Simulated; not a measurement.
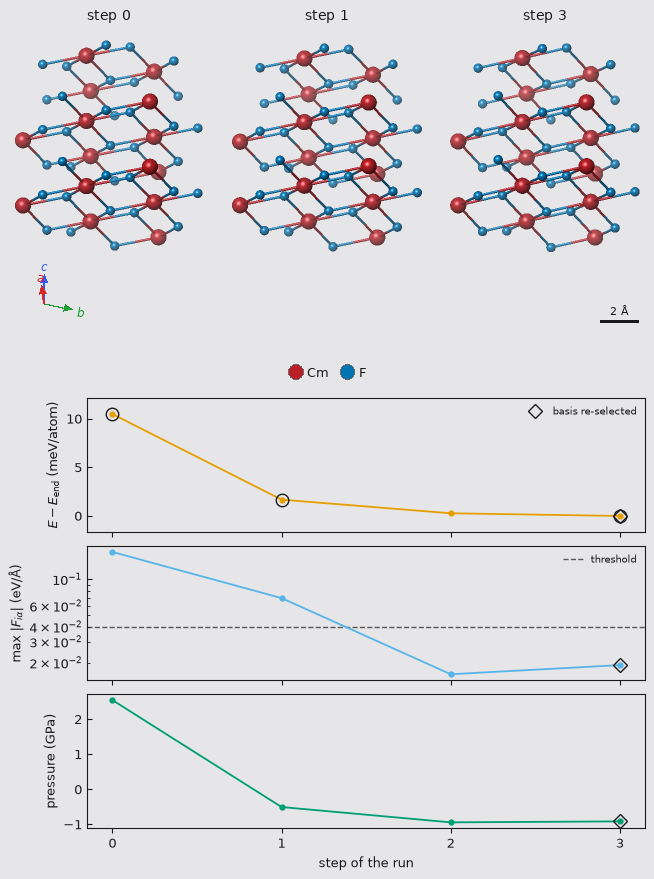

Frames of a relaxation of crystalline CmF2 (built on the CdI2 type) (coarse preliminary run), marked on the history of the run. A ball-and-stick model of the atoms within 5.8 Å of the atom that moves most (axes of the cell of the calculation), seen from a free direction.

Case: volume 18.286 Å^3/atom.

Method: DFT PBEsol, scalar-relativistic, plane waves, PAW.

The input:
```yaml
crystal:
  lattice:
    - [4.025646602, 0.0, 0.0]
    - [-2.012823301, 3.486312224, 0.0]
    - [0.0, 0.0, 3.9088025367]
  atoms:
    - { symbol: Cm, position: [0.0, 0.0, 0.0], spin: 6.98 }
    - { symbol: F, position: [0.3333333333, 0.6666666667, 0.1159936884] }
    - { symbol: F, position: [0.6666666667, 0.3333333333, 0.8840063116] }
basis:
  ecutwfc: 420
  ecutrho_ratio: 4
kpoints:
  mp_grid: { grid: [6, 6, 4] }
hamiltonian:
  xc: pbesol
scf:
  occupations: { method: gaussian, width: 0.05 }
output:
  forces: true
  stress: true
  eigenvalues: true
  populations: true
magnetization:
  spin_polarized: true
relax:
  f_tol: 0.04
  max_steps: 40
  cell: { stress_tol: 0.4, fix: [volume] }
```

Command:
```bash
dft run input.yaml --threads 4 --pin off --max-ram 4096MiB --backend cpu --events-out ev --progress --plain --runs-dir out
```

Question: What happens along the run?

Answer: Over 2 accepted moves (3 points after the start) the energy falls by 10.5 meV per atom. The largest force component goes from 0.17 to 0.019 eV/Å. Pressure: 2.55 GPa at the start and −0.91 GPa at the end. The SCF was repeated once at an unchanged geometry on a basis and grid sized afresh for the cell, which shifted the energy by 0.3 meV per atom at most. The largest moves relative to the cell, 0.088 Å, are those of F2 and F3. F3 goes along −c. Cm stays in place. The drawn cell changes at constant volume: a = b 4.026 → 4.067 Å (+1.0 %), c 3.909 → 3.829 Å (−2.0 %). Some distances before and after: Cm1–F2 2.368 → 2.408 Å. The space group stays P-3m1 (No. 164). The run may lie on a higher electronic state than the lowest, so the end point isn't shown to be the ground-state structure. From step 0 to 1: F atoms move most (0.04 Å), energy −8.8 meV per atom. From step 1 to 3: F atoms move most (0.05 Å), energy −1.7 meV per atom.

| step | E − E(0), meV/atom | largest force component, eV/Å | pressure, GPa | note |
| --- | --- | --- | --- | --- |
| 0 | 0.00 | 0.1700 | 2.55 |  |
| 1 | -8.82 | 0.0697 | -0.50 |  |
| 2 | -10.22 | 0.0160 | -0.94 |  |
| 3 | -10.49 | 0.0191 | -0.91 | same geometry, new basis |

Limits of the set-up: the k-point mesh is coarse for a cell with partly filled bands.

Time and hardware: the PBEsol fixed-volume relaxation behind this (3 atoms in its input) took 7.3 s of wall time on 4 threads of Arm Neoverse V1, with a peak memory of 0.38 GiB. The host was shared with other jobs. The program was a development build.
